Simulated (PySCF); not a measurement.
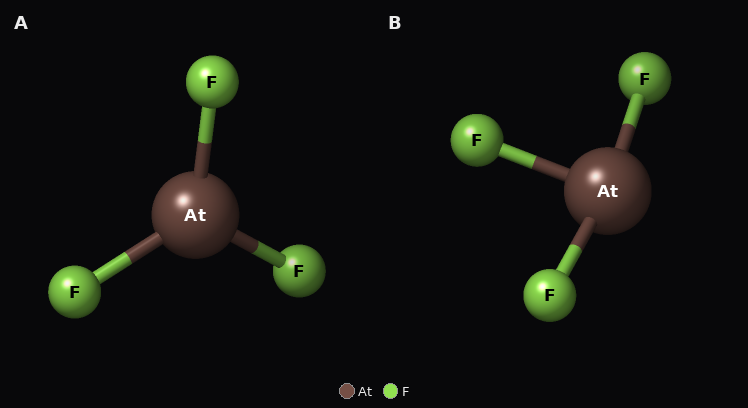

2 stationary structures of one formula. Geometries: PBE0/def2-TZVP with core potentials. Electronic energies: PBE0/def2-TZVP with core potentials (PySCF 2.14.0), without zero-point energy.

Which structure is the most stable?

B is lowest (C2v, a minimum); A lies 1.8 kcal/mol above it (D3h, a minimum).

Cost: of two timed runs behind this (inputs of 4 atoms), the shorter took 25 s of wall time and the longer 40 s, on 4 threads (processor not recorded).
